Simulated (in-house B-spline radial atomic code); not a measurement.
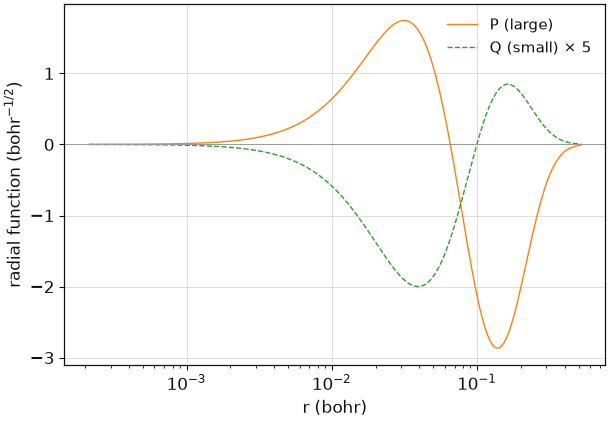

System: Pu⁶⁶⁺ (Z = 94, 28 electrons), configuration [Ar] 3d10. All numbers are computed, not measured: Dirac-Coulomb PBE, spherical fractional occupations, Fermi nucleus, basis-set limit (an in-house B-spline radial code).

The plot shows the large and small radial components of the 3p3/2 spinor.

### Describe it and give its main numbers.

The spinor has κ = −2: the large component has l = 1 and 1 radial node (r = 0.0654 bohr), the small one has l = 2. The small component carries 0.99 % of the norm; ⟨r⟩ = 0.148 bohr and the eigenvalue is −8466 eV.

Time and hardware: the run behind this took 0.6 s of wall time on one thread (processor not recorded).
